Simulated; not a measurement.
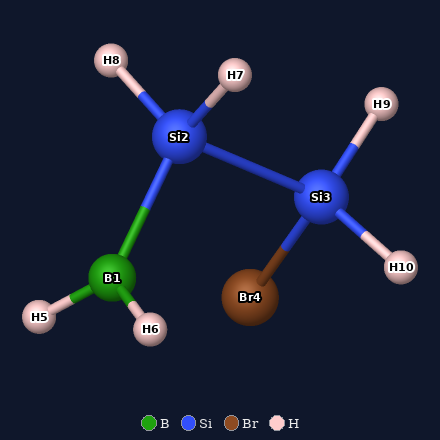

The system is BBrH6Si2, SMILES B[SiH2][SiH2]Br; the picture shows the reference structure. 
- The first coordinate is: dihedral B1–Si2–Si3–Br4; the second: dihedral H5–B1–Si2–Si3.
- Nothing is relaxed (all other coordinates rigid).
- The grid has 8 × 8 points.
- Energies are in meV, from the relaxed molecule at the same level.
- Energies and slopes of some neighbouring points disagree (a jump in structure or state, or too coarse a mesh).
- Level of theory: RKS PBE-D4/def2-TZVP.

Its coordinates:

```yaml
atoms:
  - { symbol: B, position_ang: [-1.2009, 1.4288, -0.0928] }
  - { symbol: Si, position_ang: [0.5138, 0.6470, -0.7275] }
  - { symbol: Si, position_ang: [0.6299, -1.3149, 0.5854] }
  - { symbol: Br, position_ang: [-1.2178, -2.5475, 0.2333] }
  - { symbol: H, position_ang: [-2.2412, 1.1685, -0.6305] }
  - { symbol: H, position_ang: [-1.2228, 2.0960, 0.9061] }
  - { symbol: H, position_ang: [1.7503, 1.4237, -0.3843] }
  - { symbol: H, position_ang: [0.5748, 0.2077, -2.1569] }
  - { symbol: H, position_ang: [1.8099, -2.1600, 0.2253] }
  - { symbol: H, position_ang: [0.6869, -1.0005, 2.0450] }
```

Range: dihedral B1–Si2–Si3–Br4 from −180 to 135°; dihedral H5–B1–Si2–Si3 from −180 to 135°.

**Predict the map.**

The lowest grid point is at dihedral B1–Si2–Si3–Br4 = 45°, dihedral H5–B1–Si2–Si3 = −90°, 3.0 meV from the relaxed molecule at the same level. Some other grid points that lie below all their computed neighbours, which need not make them true minima: dihedral B1–Si2–Si3–Br4 = −45°, dihedral H5–B1–Si2–Si3 = −90° (3.2 meV higher); dihedral B1–Si2–Si3–Br4 = −180°, dihedral H5–B1–Si2–Si3 = −90° (5 meV higher); dihedral B1–Si2–Si3–Br4 = 45°, dihedral H5–B1–Si2–Si3 = 90° (20 meV higher). The highest grid point, dihedral B1–Si2–Si3–Br4 = 0°, dihedral H5–B1–Si2–Si3 = −180°, lies 356 meV above the lowest.

```tsv
dihedral H5–B1–Si2–Si3 ↓, dihedral B1–Si2–Si3–Br4 →	−180	−135	−90	−45	0	45	90	135
135	122	153	149	98	163	132	132	176
90	33	67	48	26	34	23	47	66
45	132	190	148	144	187	110	160	168
0	234	294	268	228	358	228	262	298
−45	105	136	135	88	159	118	116	161
−90	8	40	23	6	19	3	22	40
−135	113	172	128	128	182	97	142	148
−180	233	294	266	223	359	231	262	296
```

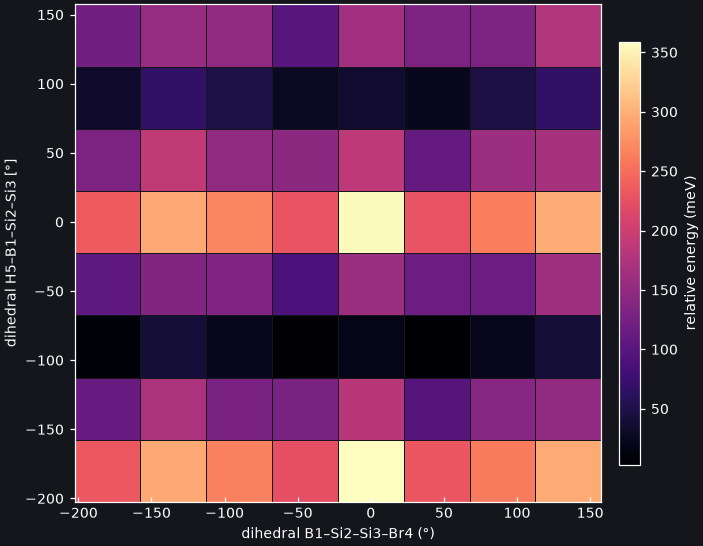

In the figure: one coloured cell a grid point.

Time for the 64 points that were run: 9.6 min on 1 thread of Arm Neoverse V2 (shared host).
